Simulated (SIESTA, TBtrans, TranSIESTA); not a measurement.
# 3 cation layers of cubic HfO2(001), half an oxygen layer at either face, between Ni(100) leads: electron transport, part 3 of 4

Aim: the magnetoresistance of 3 cation layers of cubic HfO2(001), half an oxygen layer at either face, between Ni(100) leads. The current runs along the third cell vector; the first and last atoms are layers of the leads.

SIESTA 5.4.2, TranSIESTA 5.4.2 and TBtrans 5.4.2; LDA, numerical atomic orbitals (SZP), PseudoDojo norm-conserving files converted to PSML; Green functions with half-infinite leads (the session's first sound run).

So far. Step 2 (One principal layer of the lead): SIESTA lists orbital radii in bohr. The longest on the lead's atoms, 6.13 bohr, is 3.24 Å, so two such orbitals overlap up to 6.49 Å; the nearest atoms of layers two apart are 8.97 Å apart. The projectors of the pseudopotentials let the Hamiltonian reach a little farther than the overlap. Step 3 (Self-consistent junction, 0 V, case parallel): The open region is not held to a fixed charge; it ends 4.5e-4 electron under neutrality, which is small.

## Step 4: Transmission at zero bias, case parallel

This step: LDA, numerical atomic orbitals (SZP), PseudoDojo norm-conserving files converted to PSML; open system by non-equilibrium Green functions (TBtrans 5.4.2).

With the Hamiltonian fixed, the transmission follows on an energy grid along the real axis; no further self-consistency is needed.

File TBT.fdf:

```
TS.Voltage 0 eV
%block TBT.k
  14 0 0 0.0
  0 14 0 0.0
  0 0 1 0.0
%endblock TBT.k
%block TBT.Contour.line
  from -1.02 eV to 1.02 eV
  delta 0.04 eV
  method mid-rule
%endblock TBT.Contour.line
TBT.T.Bulk true
TBT.DOS.Gf true
TBT.T.Eig 0
TBT.Elecs.Eta 0.0001 eV
%include DEV.fdf
```

Launch:

```sh
$ OMP_NUM_THREADS=1 mpirun -n 4 tbtrans TBT.fdf > parallel.tbt0.out
```

Log:

```text
[set-up: chosen lines alone; mixer, timer, moment and ruler lines and repeats of a warning are left out throughout]
                           *  WELCOME TO TBtrans  *
reinit: Reading from file TBT.fdf
reinit: System Label: DEV
tbt: Number of transport k-points = 100
tbt: Electronic temperature (reference)             =  300.0000 K
tbt: No applied bias
tbt:           >> Electrodes <<
tbt: >> Left
tbt:   Chemical shift                               =    0.000000 eV
tbt:   Electronic temperature                       =  300.000000 K
tbt:   Electrode self-energy imaginary Eta          =  0.1000E-03 eV
tbt: >> Right
tbt:   Chemical shift                               =    0.000000 eV
tbt:   Electronic temperature                       =  300.000000 K
tbt:   Electrode self-energy imaginary Eta          =  0.1000E-03 eV
ts:              >> TBtrans contour <<
 Left principal cell is perfect!
 Right principal cell is perfect!
Region (19): [A]-device
  [ 9 -- 27 ]
  [ 1 -- 8 ]
  [ 9 -- 14 ]
  [ 28 -- 35 ]
  [ 22 -- 27 ]
Region (5): [TRI] device region
tbt: [memory] sum of electrode and sparse: 8.016 MB
tbt: Estimated file size of DEV.TBT_UP.nc: 8.452 MB
[...]
Currents (ensure entire Fermi function window):
Left -> Right, V [V] / I [A]:  0.00000     V /  0.00000     A
Left -> Right, V [V] / P [W]:  0.00000     V /  0.00000     W
[...]
tbt: Estimated file size of DEV.TBT_DN.nc: 8.452 MB
[...]
Currents (ensure entire Fermi function window):
Left -> Right, V [V] / I [A]:  0.00000     V /  0.00000     A
Left -> Right, V [V] / P [W]:  0.00000     V /  0.00000     W
```

Run time: 4.5 min. Hardware: 4 MPI ranks of Arm Neoverse V2, shared host; peak memory 0.25 GiB.

Numbers from this step:

```yaml
transmission_of_spin_up: 0.1581
transmission_of_spin_down: 0.1115
open_channels_spin_up: 1.657
open_channels_spin_down: 4.441
conductance: 0.1346 G₀
conductance_per_area: 8.42e13 S/m²
```

Each spin. Transmission against energy, zero at the Fermi level:

| energy (eV) | up | down |
| --- | --- | --- |
| -1.000 | 0.0108 | 0.00451 |
| -0.880 | 0.00798 | 0.0253 |
| -0.760 | 0.00694 | 0.0398 |
| -0.640 | 0.00790 | 0.0360 |
| -0.520 | 0.0105 | 0.0286 |
| -0.400 | 0.0382 | 0.0223 |
| -0.280 | 0.0772 | 0.0282 |
| -0.160 | 0.115 | 0.0563 |
| -0.040 | 0.146 | 0.115 |
| 0.000 | 0.158 | 0.112 |
| 0.040 | 0.177 | 0.0776 |
| 0.160 | 0.319 | 0.124 |
| 0.280 | 0.409 | 0.121 |
| 0.400 | 0.522 | 0.236 |
| 0.520 | 0.454 | 0.353 |
| 0.640 | 0.266 | 0.197 |
| 0.760 | 0.129 | 0.0651 |
| 0.880 | 0.0892 | 0.101 |
| 1.000 | 0.102 | 0.106 |

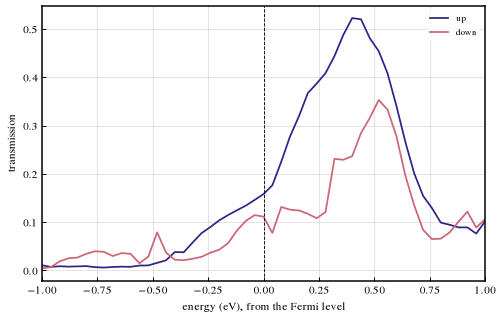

Transmission against energy.

At the mean Fermi level; k in fractions of b1, b2. Transmission by k, spin up, the first 40 of 100 rows:

| k1 | k2 | weight | t |
| --- | --- | --- | --- |
| -0.4286 | 0 | 0.0102 | 7.64e-4 |
| -0.3571 | 0 | 0.0102 | 0.004198 |
| -0.2857 | 0 | 0.0102 | 0.05038 |
| -0.2143 | 0 | 0.0102 | 0.5056 |
| -0.1429 | 0 | 0.0102 | 0.9093 |
| -0.07143 | 0 | 0.0102 | 0.4984 |
| 0 | 0 | 0.005102 | 0.3464 |
| 0.5 | 0 | 0.005102 | 5.77e-4 |
| -0.4286 | 0.07143 | 0.0102 | 8.10e-4 |
| -0.3571 | 0.07143 | 0.0102 | 0.004557 |
| -0.2857 | 0.07143 | 0.0102 | 0.04626 |
| -0.2143 | 0.07143 | 0.0102 | 0.3956 |
| -0.1429 | 0.07143 | 0.0102 | 0.9828 |
| -0.07143 | 0.07143 | 0.0102 | 0.637 |
| 0 | 0.07143 | 0.0102 | 0.4985 |
| 0.07143 | 0.07143 | 0.0102 | 0.637 |
| 0.1429 | 0.07143 | 0.0102 | 0.9828 |
| 0.2143 | 0.07143 | 0.0102 | 0.3956 |
| 0.2857 | 0.07143 | 0.0102 | 0.04626 |
| 0.3571 | 0.07143 | 0.0102 | 0.004557 |
| 0.4286 | 0.07143 | 0.0102 | 8.10e-4 |
| 0.5 | 0.07143 | 0.0102 | 5.58e-4 |
| -0.4286 | 0.1429 | 0.0102 | 0.001428 |
| -0.3571 | 0.1429 | 0.0102 | 0.007816 |
| -0.2857 | 0.1429 | 0.0102 | 0.04428 |
| -0.2143 | 0.1429 | 0.0102 | 0.2218 |
| -0.1429 | 0.1429 | 0.0102 | 0.7615 |
| -0.07143 | 0.1429 | 0.0102 | 0.9817 |
| 0 | 0.1429 | 0.0102 | 0.9086 |
| 0.07143 | 0.1429 | 0.0102 | 0.9817 |
| 0.1429 | 0.1429 | 0.0102 | 0.7615 |
| 0.2143 | 0.1429 | 0.0102 | 0.2218 |
| 0.2857 | 0.1429 | 0.0102 | 0.04428 |
| 0.3571 | 0.1429 | 0.0102 | 0.007816 |
| 0.4286 | 0.1429 | 0.0102 | 0.001428 |
| 0.5 | 0.1429 | 0.0102 | 6.64e-4 |
| -0.4286 | 0.2143 | 0.0102 | 0.004662 |
| -0.3571 | 0.2143 | 0.0102 | 0.02409 |
| -0.2857 | 0.2143 | 0.0102 | 0.05674 |
| -0.2143 | 0.2143 | 0.0102 | 0.1145 |

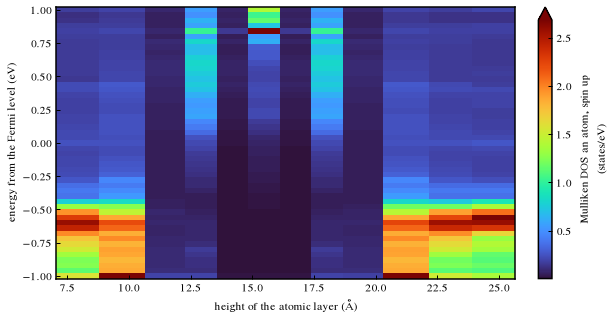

Mulliken DOS an atom, spin up over height of the atomic layer and energy from the Fermi level.

At the mean Fermi level; k in fractions of b1, b2. Transmission by k, spin down, the first 40 of 100 rows:

| k1 | k2 | weight | t |
| --- | --- | --- | --- |
| -0.4286 | 0 | 0.0102 | 0.001926 |
| -0.3571 | 0 | 0.0102 | 0.003936 |
| -0.2857 | 0 | 0.0102 | 0.01148 |
| -0.2143 | 0 | 0.0102 | 0.08056 |
| -0.1429 | 0 | 0.0102 | 0.793 |
| -0.07143 | 0 | 0.0102 | 0.4826 |
| 0 | 0 | 0.005102 | 0.4664 |
| 0.5 | 0 | 0.005102 | 0.001579 |
| -0.4286 | 0.07143 | 0.0102 | 0.002185 |
| -0.3571 | 0.07143 | 0.0102 | 0.003384 |
| -0.2857 | 0.07143 | 0.0102 | 0.0235 |
| -0.2143 | 0.07143 | 0.0102 | 0.1613 |
| -0.1429 | 0.07143 | 0.0102 | 0.9953 |
| -0.07143 | 0.07143 | 0.0102 | 0.3914 |
| 0 | 0.07143 | 0.0102 | 0.4839 |
| 0.07143 | 0.07143 | 0.0102 | 0.3914 |
| 0.1429 | 0.07143 | 0.0102 | 0.9953 |
| 0.2143 | 0.07143 | 0.0102 | 0.1613 |
| 0.2857 | 0.07143 | 0.0102 | 0.0235 |
| 0.3571 | 0.07143 | 0.0102 | 0.003384 |
| 0.4286 | 0.07143 | 0.0102 | 0.002185 |
| 0.5 | 0.07143 | 0.0102 | 0.001928 |
| -0.4286 | 0.1429 | 0.0102 | 0.002849 |
| -0.3571 | 0.1429 | 0.0102 | 0.009402 |
| -0.2857 | 0.1429 | 0.0102 | 0.03819 |
| -0.2143 | 0.1429 | 0.0102 | 0.01174 |
| -0.1429 | 0.1429 | 0.0102 | 0.2633 |
| -0.07143 | 0.1429 | 0.0102 | 0.994 |
| 0 | 0.1429 | 0.0102 | 0.8006 |
| 0.07143 | 0.1429 | 0.0102 | 0.994 |
| 0.1429 | 0.1429 | 0.0102 | 0.2633 |
| 0.2143 | 0.1429 | 0.0102 | 0.01174 |
| 0.2857 | 0.1429 | 0.0102 | 0.03819 |
| 0.3571 | 0.1429 | 0.0102 | 0.009402 |
| 0.4286 | 0.1429 | 0.0102 | 0.002849 |
| 0.5 | 0.1429 | 0.0102 | 0.002056 |
| -0.4286 | 0.2143 | 0.0102 | 0.01022 |
| -0.3571 | 0.2143 | 0.0102 | 0.04818 |
| -0.2857 | 0.2143 | 0.0102 | 0.137 |
| -0.2143 | 0.2143 | 0.0102 | 0.03062 |

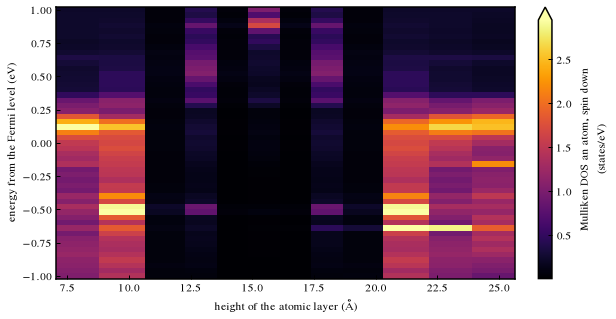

Mulliken DOS an atom, spin down over height of the atomic layer and energy from the Fermi level.

Each spin. Open channels of the lead against energy, zero at the Fermi level:

| energy (eV) | up | down |
| --- | --- | --- |
| -1.000 | 3.91 | 2.92 |
| -0.920 | 3.97 | 3.45 |
| -0.800 | 4.48 | 3.84 |
| -0.720 | 4.54 | 3.90 |
| -0.600 | 4.91 | 3.85 |
| -0.520 | 3.38 | 3.55 |
| -0.400 | 1.68 | 3.59 |
| -0.320 | 1.70 | 3.59 |
| -0.200 | 1.58 | 3.83 |
| -0.120 | 1.58 | 4.22 |
| 0.000 | 1.66 | 4.44 |
| 0.120 | 1.72 | 4.74 |
| 0.200 | 1.72 | 3.28 |
| 0.320 | 1.80 | 2.49 |
| 0.400 | 1.80 | 1.58 |
| 0.480 | 1.76 | 1.58 |
| 0.600 | 1.82 | 1.70 |
| 0.720 | 1.86 | 1.74 |
| 0.800 | 1.86 | 1.82 |
| 0.880 | 1.88 | 1.82 |
| 1.000 | 1.88 | 1.82 |

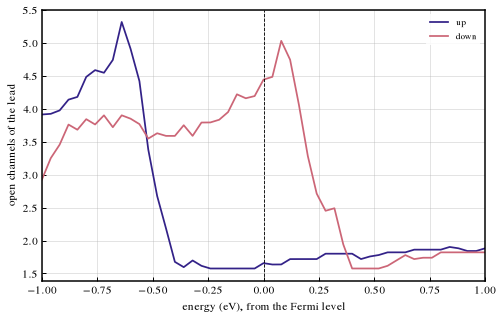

Open channels of the lead against energy.

The density of states has structure finer than the step of the table below, so its rows give means over 0.2 eV, whole bins alone (the curve runs from -1 to 1 eV). Peaks (eV: height): up -0.60: 24.7, 0.84: 8.66; down -0.64: 23.9, -0.48: 22.0, -0.40: 17.2, 0.12: 26.9.

Each spin; device region. Table of density of states by energy, zero at the Fermi level; means over each step; values in states/eV:

| energy (eV) | up | down |
| --- | --- | --- |
| -0.8 | 16.5 | 13.2 |
| -0.6 | 21.0 | 17.3 |
| -0.4 | 7.13 | 15.7 |
| -0.2 | 2.92 | 13.7 |
| 0.0 | 2.89 | 17.3 |
| 0.2 | 3.50 | 17.8 |
| 0.4 | 4.04 | 7.09 |
| 0.6 | 3.86 | 5.55 |
| 0.8 | 4.88 | 4.55 |

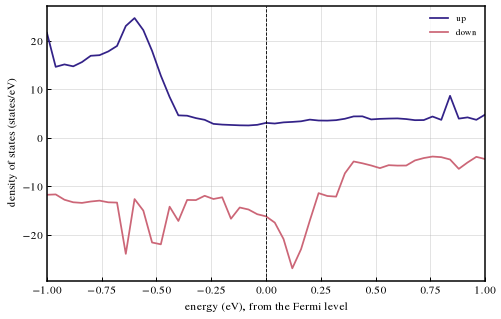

Density of states, plotted against energy. Down spins are drawn negative.

The conductance is 0.135 G0. By hand: With G0 = 2e²/h = 77.48 µS, G = 0.135 × 77.48 µS = 10.4 µS, a resistance of 95.9 kΩ a cell. Per area that is a resistance of 0.0119 Ω µm².

## Step 5: The second electrode, moments turned, case antiparallel

This step: LDA, numerical atomic orbitals (SZP), PseudoDojo norm-conserving files converted to PSML; periodic bulk run (SIESTA 5.4.2).

System of this step: principal layer of the right lead, moments turned. The cell holds 8 atoms: 8 Ni. Cell: a = 3.520 Å, b = 3.520 Å, c = 7.040 Å, α = 90.0°, β = 90.0°, γ = 90.0°. The structure's axis is c.

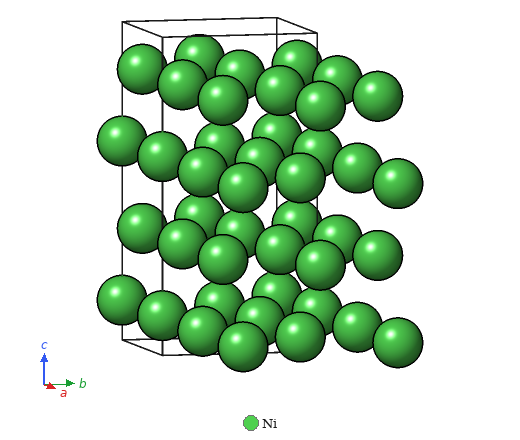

The cell of this step (nickel green). 3×1×1 cells are drawn. Some periodic images of atoms are drawn too.

With opposed moments the two leads differ, so the upper one needs an electrode run of its own, started with the moments turned.

File ELECR.fdf:

```
SystemLabel ELECR
NumberOfAtoms 8
NumberOfSpecies 3
%block ChemicalSpeciesLabel
  1 28 Ni
  2 8 O
  3 72 Hf
%endblock ChemicalSpeciesLabel
LatticeConstant 1.0 Ang
%block LatticeVectors
  3.520000 0.000000 0.000000
  0.000000 3.520000 0.000000
  0.000000 0.000000 7.040000
%endblock LatticeVectors
AtomicCoordinatesFormat Ang
%block AtomicCoordinatesAndAtomicSpecies
  0.000000 0.000000 0.880000 1
  1.760000 1.760000 0.880000 1
  1.760000 0.000000 2.640000 1
  0.000000 1.760000 2.640000 1
  0.000000 0.000000 4.400000 1
  1.760000 1.760000 4.400000 1
  1.760000 0.000000 6.160000 1
  0.000000 1.760000 6.160000 1
%endblock AtomicCoordinatesAndAtomicSpecies
%block DM.InitSpin
  1 -0.70
  2 -0.70
  3 -0.70
  4 -0.70
  5 -0.70
  6 -0.70
  7 -0.70
  8 -0.70
%endblock DM.InitSpin
XC.Functional LDA
XC.Authors PW92
PAO.BasisSize SZP
PAO.EnergyShift 0.01 Ry
PAO.SplitNorm 0.15
Mesh.Cutoff 300 Ry
ElectronicTemperature 300 K
Spin polarized
MaxSCFIterations 200
SCF.MustConverge true
SCF.DM.Tolerance 0.0001
SCF.H.Tolerance 0.001 eV
SCF.Mixer.Method Pulay
SCF.Mixer.Weight 0.05
SCF.Mixer.History 10
WriteMullikenPop 1
%block kgrid.MonkhorstPack
  8 0 0 0.0
  0 8 0 0.0
  0 0 14 0.0
%endblock kgrid.MonkhorstPack
Diag.ParallelOverK true
TS.HS.Save true
TS.DE.Save true
```

Launch:

```sh
$ OMP_NUM_THREADS=1 mpirun -n 4 siesta ELECR.fdf > antiparallel.lead2.out
```

Log:

```text
[set-up: chosen lines alone; mixer, timer, moment and ruler lines and repeats of a warning are left out throughout]
                           *  WELCOME TO SIESTA  *
reinit: Reading from file ELECR.fdf
reinit: System Label: ELECR
Semicore shell(s) with  8 electrons included in the valence for Ni
Semicore shell(s) with  8 electrons included in the valence for Hf
# WARNING: This information might be incomplete!
siesta: System type = bulk
initatomlists: Number of atoms, orbitals, and projectors:      8   104   144
redata: Spin configuration                          = collinear
redata: Mesh Cutoff                                 =   300.0000 Ry
redata: Max. number of SCF Iter                     =      200
Total number of electrons:   144.000000
siesta: k-grid: Number of k-points = 488
Attempting to read DM from file... Failed...
InitMesh: MESH = 40 x 40 x 80 = 128000
InitMesh: Mesh cutoff (required, used) =   300.000   356.892 Ry
[...]
iscf     Eharris(eV)        E_KS(eV)     FreeEng(eV)     dDmax    Ef(eV) dHmax(eV)
   scf:    1   -36468.891129   -36475.793203   -36475.822450  0.904034 -1.292676  7.880310
   scf:    2   -36479.496288   -36477.680952   -36477.710983  0.014884 -1.548883  6.953395
   scf:    3   -36486.220676   -36484.148801   -36484.181026  0.096097 -3.423509  0.301366
   scf:    4   -36484.181639   -36484.167566   -36484.199739  0.002732 -3.364309  0.146237
   scf:    5   -36484.191967   -36484.181421   -36484.213499  0.003776 -3.328800  0.018033
   scf:    6   -36484.181476   -36484.181471   -36484.213558  0.000261 -3.334645  0.006870
   scf:    7   -36484.181521   -36484.181495   -36484.213583  0.000497 -3.338069  0.003592
   scf:    8   -36484.181491   -36484.181493   -36484.213581  0.000053 -3.338210  0.004854
   scf:    9   -36484.181497   -36484.181495   -36484.213582  0.000018 -3.338079  0.003983
mix: Pulay -- inversion failed, > SVD [rank/size] 4 / 8
   scf:   10   -36484.181499   -36484.181497   -36484.213584  0.000037 -3.337848  0.002419
   scf:   11   -36484.181498   -36484.181497   -36484.213584  0.000002 -3.337822  0.002326
   scf:   12   -36484.181500   -36484.181499   -36484.213584  0.000027 -3.337211  0.000296
SCF Convergence by DM+H criterion
max |DM_out - DM_in|         :     0.0000272789
max |H_out - H_in|      (eV) :     0.0002962742
SCF cycle converged after 12 iterations
[...]
siesta: E_KS(eV) =           -36484.1815
[...]
Max    0.000001    constrained
[...]
siesta: Final energy (eV):
siesta:  Band Struct. =   -5325.715596
siesta:       Kinetic =   17337.001282
siesta:       Hartree =   10257.147099
siesta:         Edftu =       0.000000
siesta:       Eso     =       0.000000
siesta:    Ext. field =       0.000000
siesta:         Exch. =   -4283.495458
siesta:         Corr. =    -338.905414
siesta:     Bulk bias =       0.000000
siesta:   Exch.-corr. =   -4622.400872
siesta:  Ion-electron =  -38358.135042
siesta:       Ion-ion =  -21097.793965
siesta:       Ekinion =       0.000000
siesta: D3 dispersion =       0.000000
siesta:         Total =  -36484.181499
siesta:         Fermi =      -3.337211
[...]
WARNING: BASIS_ENTHALPY and BASIS_HARRIS_ENTHALPY files are deprecated. They will be removed in future releases.
[...]
Mulliken Atomic Populations:
Atom #   charge [q] valence [e]      Sz [e]  Species
     1     0.000002   17.999998   -0.656514  Ni
     2     0.000002   17.999998   -0.656514  Ni
     3     0.000002   17.999998   -0.656514  Ni
     4     0.000002   17.999998   -0.656514  Ni
     5    -0.000002   18.000002   -0.656512  Ni
     6    -0.000002   18.000002   -0.656512  Ni
     7    -0.000002   18.000002   -0.656512  Ni
     8    -0.000002   18.000002   -0.656512  Ni
-------------------------------------------
 Total     0.000000               -5.252102
[...]
Job completed
Job completed
```

Run time: 27 s. Hardware: 4 MPI ranks; peak memory 0.76 GiB.

This step gave:

```
orbitals : 104
```

[end of part 3 of 4]

[Logs are printed without paths, hosts, clocks, repeated set-up lines and the standing remarks that a program may print on its own settings, such as how far it seeks lower states.]

[Hosts, paths, dates, database ids (printed as entryN), source tags and the programs' standing remarks are cut or masked in the printed files.]

[The hand estimate by Mott's formula is printed only where it lies within 25 % of the full integral.]
